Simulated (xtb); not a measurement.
# doublet CH4AlClO+: GFN1-xTB (ALPB ethylacetate)

Aim: a structure relaxation of doublet CH4AlClO+. 

The results are computed with xtb 6.7.1.

2 further runs of the same task are left out: 2 set aside as unsound or not needed.

## Step 1: The molecule

The species is CH4AlClO+ (8 atoms), meant as a doublet with charge +1. SMILES of the parent species: `O[CH2][AlH][Cl]`. The shape was relaxed beforehand at GFN2-xTB. This is one conformer, not always the lowest. The run starts from this shape.

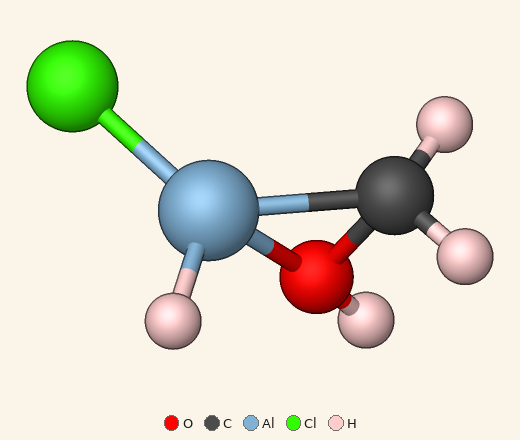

The structure, seen from a chosen angle (oxygen red, carbon dark grey, aluminium light blue, chlorine green, hydrogen pink).

## Step 2: A geometry optimisation at GFN1-xTB (ALPB ethylacetate)

Contents of mol.json:

```json
{
 "schema_name": "qcschema_molecule",
 "schema_version": 2,
 "symbols": [
  "O",
  "C",
  "Al",
  "Cl",
  "H",
  "H",
  "H",
  "H"
 ],
 "geometry": [
  0.84539922,
  1.12615205,
  -1.15778984,
  -0.12473326,
  1.07987266,
  1.52274698,
  -0.45635374,
  -2.06143042,
  -0.53524792,
  -3.56016465,
  -3.17332259,
  -2.48775263,
  1.66058549,
  2.68562586,
  -1.61662102,
  -1.47999193,
  2.62391874,
  1.74432304,
  1.47433031,
  1.43275066,
  2.77875534,
  1.81535028,
  -3.82127945,
  -0.35386256
 ],
 "molecular_charge": 1,
 "molecular_multiplicity": 2
}
```

On the command line:

```
xtb mol.json --alpb ethylacetate --pop -o normal --gfn1 > xtb.out 2> xtb.err
```

Log:

```text
* xtb version 6.7.1
   ID    Z sym.   atoms
    1    8 O      1
    2    6 C      2
    3   13 Al     3
    4   17 Cl     4
    5    1 H      5-8

           -------------------------------------------------
          |                Calculation Setup                |
           -------------------------------------------------

          program call               : xtb mol.json --alpb ethylacetate --pop -o normal --gfn1
          coordinate file            : mol.json
          omp threads                :                     1

########################################################################
[WARNING] Please study the warnings concerning your input carefully
-1- prog_main_parseArguments: The use of '--gfn1' is discouraged, please use '--gfn 1' next time
########################################################################

           -------------------------------------------------
          |                 G F N 1 - x T B                 |
           -------------------------------------------------

      * Hamiltonian:
        H0-scaling (s, p, d)           1.850000    2.250000    2.000000
        zeta-weighting                 0.000000
      * Dispersion:
        s8                             2.400000
        a1                             0.630000
        a2                             5.000000
        s9                             0.000000
      * Repulsion:
        kExp                           1.500000
        rExp                           1.000000
      * Coulomb:
        alpha                          2.000000
        third order                    atomic
        anisotropic                    false
      * Halogen bond correction:
        rad-scale                      1.300000
        damping                        0.440000

      * Solvation model:               ALPB
        Solvent                        ethylacetate
        Parameter file                 internal GFN1-xTB/ALPB
        Dielectric constant                6.0200E+00
        Reference state                gsolv [1 M gas/solution]
        Free energy shift                  4.8346E-03 Eh       3.0338E+00 kcal/mol
        Temperature                        2.9815E+02 K
        Density                            8.8300E-01 kg/L
        Solvent mass                       7.2106E+01 g/mol
        Interaction kernel             P16
        Born radius scaling (c1)           1.6341E+00
        Born radii integrator          GBOBC
        Born offset                        0.0000E+00 a0       0.0000E+00 AA
        H-bond correction              true
        Ion screening                  false
        Surface tension                    1.0000E-05 Eh       1.5569E+01 dyn/cm
        Grid points                               230 per atom

          ...................................................
          :                      SETUP                      :
          :.................................................:
          :  # basis functions                  36          :
          :  # atomic orbitals                  34          :
          :  # shells                           18          :
          :  # electrons                        23          :
          :  # halogen bonds                     1          :
          :  max. iterations                   250          :
          :  Hamiltonian                  GFN1-xTB          :
          :  restarted?                      false          :
          :  GBSA solvation                   true          :
          :  PC potential                    false          :
          :  electronic temp.          300.0000000     K    :
          :  accuracy                    1.0000000          :
          :  -> integral cutoff          0.2500000E+02      :
          :  -> integral neglect         0.1000000E-07      :
          :  -> SCF convergence          0.1000000E-05 Eh   :
          :  -> wf. convergence          0.2000000E-04 e    :
          :  Broyden damping             0.4000000          :
          :  net charge                          1          :
          :  unpaired electrons                  0          :
          ...................................................

 iter      E             dE          RMSdq      gap      omega  full diag
   1    -14.1694944 -0.141695E+02  0.581E+00    5.44       0.0  T
   2    -14.1898053 -0.203110E-01  0.394E+00    6.11       1.0  T
   3    -14.1856370  0.416832E-02  0.195E+00    5.43       1.0  T
[... 9 lines of this table left out ...]
  13    -14.2057035 -0.801670E-11  0.977E-06    5.94    3617.3  T

   *** convergence criteria satisfied after 13 iterations ***

         #    Occupation            Energy/Eh            Energy/eV
      -------------------------------------------------------------
         1        2.0000           -0.9955015             -27.0890
       ...           ...                  ...                  ...
         6        2.0000           -0.6520161             -17.7423
         7        2.0000           -0.5921045             -16.1120
         8        2.0000           -0.5734498             -15.6044
[... 8 lines of this table left out ...]
        17                         -0.1492670              -4.0618
       ...                                ...                  ...
        34                          1.1086429              30.1677
      -------------------------------------------------------------
                  HL-Gap            0.2181684 Eh            5.9367 eV
             Fermi-level           -0.4574857 Eh          -12.4488 eV

[... 12 lines left out ...]
         :: total energy             -14.124596128834 Eh    ::
[... 44 lines left out ...]
          :   energy convergence         0.5000000E-05 Eh   :
          :   grad. convergence          0.1000000E-02 Eh/α :
[... 26 lines left out ...]
 * total energy  :   -14.1245961 Eh     change       -0.8419931E-12 Eh
[... 16 lines left out ...]
 * total energy  :   -14.1331430 Eh     change       -0.8546833E-02 Eh
[... 16 lines left out ...]
 * total energy  :   -14.1380414 Eh     change       -0.4898451E-02 Eh
[... 18 lines left out ...]
 * total energy  :   -14.1390752 Eh     change       -0.1033749E-02 Eh
[... 18 lines left out ...]
 * total energy  :   -14.1397584 Eh     change       -0.6832720E-03 Eh
[... 18 lines left out ...]
 * total energy  :   -14.1400151 Eh     change       -0.2566635E-03 Eh
[... 17 lines left out ...]
 * total energy  :   -14.1402789 Eh     change       -0.2638053E-03 Eh
[... 18 lines left out ...]
 * total energy  :   -14.1405298 Eh     change       -0.2508490E-03 Eh
[... 18 lines left out ...]
 * total energy  :   -14.1407919 Eh     change       -0.2621440E-03 Eh
[... 17 lines left out ...]
 * total energy  :   -14.1409976 Eh     change       -0.2057114E-03 Eh
[... 18 lines left out ...]
 * total energy  :   -14.1411445 Eh     change       -0.1469160E-03 Eh
[... 18 lines left out ...]
 * total energy  :   -14.1413501 Eh     change       -0.2056079E-03 Eh
[... 17 lines left out ...]
 * total energy  :   -14.1414683 Eh     change       -0.1181935E-03 Eh
[... 17 lines left out ...]
 * total energy  :   -14.1415591 Eh     change       -0.9079503E-04 Eh
[... 17 lines left out ...]
 * total energy  :   -14.1416099 Eh     change       -0.5074072E-04 Eh
[... 16 lines left out ...]
 * total energy  :   -14.1416318 Eh     change       -0.2190937E-04 Eh
[... 17 lines left out ...]
 * total energy  :   -14.1416440 Eh     change       -0.1220426E-04 Eh
[... 16 lines left out ...]
 * total energy  :   -14.1416503 Eh     change       -0.6286288E-05 Eh
[... 16 lines left out ...]
 * total energy  :   -14.1416530 Eh     change       -0.2737526E-05 Eh
[... 4 lines left out ...]
   *** GEOMETRY OPTIMIZATION CONVERGED AFTER 19 ITERATIONS ***
[... 2 lines left out ...]
 total energy gain   :        -0.0170569 Eh      -10.7033 kcal/mol
[... 15 lines left out ...]
 final structure:
[... 68 lines left out ...]
          |                Final Singlepoint                |
[... 19 lines left out ...]
          :  -> SCF convergence          0.1000000E-05 Eh   :
          :  -> wf. convergence          0.2000000E-04 e    :
[... 10 lines left out ...]
   *** convergence criteria satisfied after 3 iterations ***
[... 16 lines left out ...]
 SCC (total)                   0 d,  0 h,  0 min,  0.006 sec
 SCC setup                      ...        0 min,  0.000 sec (  2.273%)
 Dispersion                     ...        0 min,  0.000 sec (  0.259%)
 classical contributions        ...        0 min,  0.000 sec (  0.159%)
 integral evaluation            ...        0 min,  0.002 sec ( 30.825%)
 iterations                     ...        0 min,  0.001 sec (  9.835%)
 molecular gradient             ...        0 min,  0.003 sec ( 54.366%)
 printout                       ...        0 min,  0.000 sec (  2.142%)

         :::::::::::::::::::::::::::::::::::::::::::::::::::::
         ::                     SUMMARY                     ::
         :::::::::::::::::::::::::::::::::::::::::::::::::::::
         :: total energy             -14.141652998559 Eh    ::
         :: total w/o Gsasa/hb       -14.132481176059 Eh    ::
         :: gradient norm              0.000731917562 Eh/a0 ::
         :: HOMO-LUMO gap              4.180129023099 eV    ::
         ::.................................................::
         :: SCC energy               -14.223250186794 Eh    ::
         :: -> electrostatic           0.131734272477 Eh    ::
         :: -> Gsolv                  -0.079814294288 Eh    ::
         ::    -> Gelec               -0.070642471789 Eh    ::
         ::    -> Gsasa               -0.010715056779 Eh    ::
         ::    -> Ghb                 -0.003291391833 Eh    ::
         ::    -> Gshift               0.004834626112 Eh    ::
         :: repulsion energy           0.083901670925 Eh    ::
         :: dispersion energy         -0.002304482690 Eh    ::
         :: halogen bond corr.         0.000000000000 Eh    ::
         :: add. restraining           0.000000000000 Eh    ::
         :: total charge               1.000000000000 e     ::
         :::::::::::::::::::::::::::::::::::::::::::::::::::::

           -------------------------------------------------
          |                Property Printout                |
           -------------------------------------------------

    * Orbital Energies and Occupations

         #    Occupation            Energy/Eh            Energy/eV
      -------------------------------------------------------------
         1        2.0000           -0.9895525             -26.9271
         2        2.0000           -0.9160461             -24.9269
         3        2.0000           -0.7696766             -20.9440
[... 19 lines of this table left out ...]
        23                         -0.0940394              -2.5589
       ...                                ...                  ...
        34                          1.0770485              29.3080
      -------------------------------------------------------------
                  HL-Gap            0.1536169 Eh            4.1801 eV
             Fermi-level           -0.4372105 Eh          -11.8971 eV

  Mulliken/CM5 charges         n(s)   n(p)   n(d)
     1O    -0.42844 -0.64400   1.665  4.764  0.000
     2C     0.18251  0.11694   1.044  2.773  0.000
     3Al    0.54490  0.38528   1.093  0.952  0.410
[... 4 lines of this table left out ...]
     8H     0.00948  0.10830   0.991  0.000  0.000

Wiberg/Mayer (AO) data.
largest (>0.10) Wiberg bond orders for each atom

 ---------------------------------------------------------------------------
     #   Z sym  total        # sym  WBO       # sym  WBO       # sym  WBO
 ---------------------------------------------------------------------------
     1   8 O    2.321 --     2 C    1.029     5 H    0.759     3 Al   0.497
     2   6 C    3.241 --     1 O    1.029     6 H    0.963     7 H    0.941
                             3 Al   0.257
     3  13 Al   3.175 --     4 Cl   1.484     8 H    0.891     1 O    0.497
                             2 C    0.257
     4  17 Cl   1.625 --     3 Al   1.484
     5   1 H    0.783 --     1 O    0.759
     6   1 H    0.989 --     2 C    0.963
     7   1 H    0.994 --     2 C    0.941
     8   1 H    0.999 --     3 Al   0.891
 ---------------------------------------------------------------------------

Topologies differ in total number of bonds
Writing topology from bond orders to xtbtopo.mol

 dipole moment from electron density (au)
     X       Y       Z
   0.5165   0.6435  -0.0965  total (Debye):    2.112

           -------------------------------------------------
          |                Geometry Summary                 |
           -------------------------------------------------

      molecular mass/u    :       94.4763799
   center of mass at/Å    :       -0.6320511      -0.7001254      -0.6103740
  moments of inertia/u·Å² :        0.4821269E+02   0.2032616E+03   0.2190041E+03
rotational constants/cm⁻¹ :        0.3496513E+00   0.8293563E-01   0.7697403E-01

 * 7 selected distances

     #   Z          #   Z                                           value/Å
     1   8 O        2   6 C                                       1.4020675
     1   8 O        3  13 Al                                      1.8955702
     3  13 Al       4  17 Cl                                      2.0382433 (max)
     1   8 O        5   1 H                                       0.9704108 (min)
     2   6 C        6   1 H                                       1.0828894
     2   6 C        7   1 H                                       1.0889301
     3  13 Al       8   1 H                                       1.4774692

 * 6 distinct bonds (by element types)

   Z      Z             #   av. dist./Å        max./Å        min./Å
   1 H    6 C           2     1.0859097     1.0889301     1.0828894
   1 H    8 O           1     0.9704108     0.9704108     0.9704108
   6 C    8 O           1     1.4020675     1.4020675     1.4020675
   1 H   13 Al          1     1.4774692     1.4774692     1.4774692
   8 O   13 Al          1     1.8955702     1.8955702     1.8955702
  13 Al  17 Cl          1     2.0382433     2.0382433     2.0382433

optimized geometry written to: xtbopt.json

           -------------------------------------------------
          | TOTAL ENERGY              -14.141652998559 Eh   |
          | GRADIENT NORM               0.000731917562 Eh/α |
          | HOMO-LUMO GAP               4.180129023099 eV   |
           -------------------------------------------------

------------------------------------------------------------------------
------------------------------------------------------------------------
 total:
 * wall-time:     0 d,  0 h,  0 min,  0.136 sec
 *  cpu-time:     0 d,  0 h,  0 min,  0.136 sec
 * ratio c/w:     1.000 speedup
 SCF:
 * wall-time:     0 d,  0 h,  0 min,  0.008 sec
 *  cpu-time:     0 d,  0 h,  0 min,  0.008 sec
 * ratio c/w:     1.000 speedup
 ANC optimizer:
 * wall-time:     0 d,  0 h,  0 min,  0.123 sec
 *  cpu-time:     0 d,  0 h,  0 min,  0.123 sec
 * ratio c/w:     1.000 speedup
```

Standard error:

```text
normal termination of xtb
```

Run time: 0.16 s. Hardware: 1 thread of Intel Xeon Platinum 8375C at 2.90GHz (Ice Lake), shared host.

The path in brief:

```tsv
step	energy from the first frame kept (eV)
0	0.0000
1	-0.2326
2	-0.3659
3	-0.3940
4	-0.4126
5	-0.4196
6	-0.4267
7	-0.4336
8	-0.4407
9	-0.4463
10	-0.4503
11	-0.4559
12	-0.4591
13	-0.4616
14	-0.4630
15	-0.4636
16	-0.4639
17	-0.4641
18	-0.4641
```

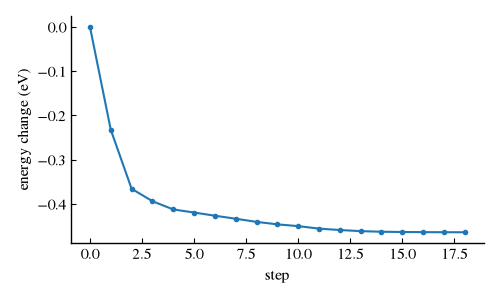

Energy along the run.

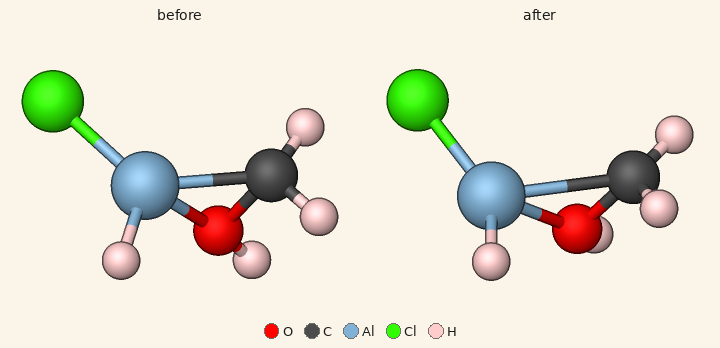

Before and after, at one scale.

After the run. Bond lengths: O1–C2 1.402 Å, O1–Al3 1.896 Å, Al3–Cl4 2.038 Å, O1–H5 0.970 Å, C2–H6 1.083 Å, C2–H7 1.089 Å, Al3–H8 1.477 Å. Angles: C2–O1–Al3 86.0°, O1–Al3–Cl4 109.4°, O1–C2–H6 115.3°, O1–C2–H7 114.2°, C2–O1–H5 113.2°, Al3–O1–H5 147.7°, O1–Al3–H8 106.9°, Cl4–Al3–H8 141.8°, H6–C2–H7 119.5°.

## Step 3: Outcome

At GFN1-xTB (ALPB ethylacetate):

```
                   quantity          value
    total energy at the end   -14.14165 Eh
HOMO energy (partly filled)      -12.45 eV
                LUMO energy       -8.27 eV
          dispersion energy   -6.05 kJ/mol
 solvent term in the energy  -209.6 kJ/mol
```

**Reading.** At the final geometry: Bond lengths: O1–C2 1.402 Å, O1–Al3 1.896 Å, Al3–Cl4 2.038 Å, O1–H5 0.970 Å, C2–H6 1.083 Å, C2–H7 1.089 Å, Al3–H8 1.477 Å. Angles: C2–O1–Al3 86.0°, O1–Al3–Cl4 109.4°, O1–C2–H6 115.3°, O1–C2–H7 114.2°, C2–O1–H5 113.2°, Al3–O1–H5 147.7°, O1–Al3–H8 106.9°, Cl4–Al3–H8 141.8°, H6–C2–H7 119.5°. The optimisation took 19 steps and changed the energy by -0.464 eV. Mulliken charges run from -0.43 on O1 to +0.54 on Al3.
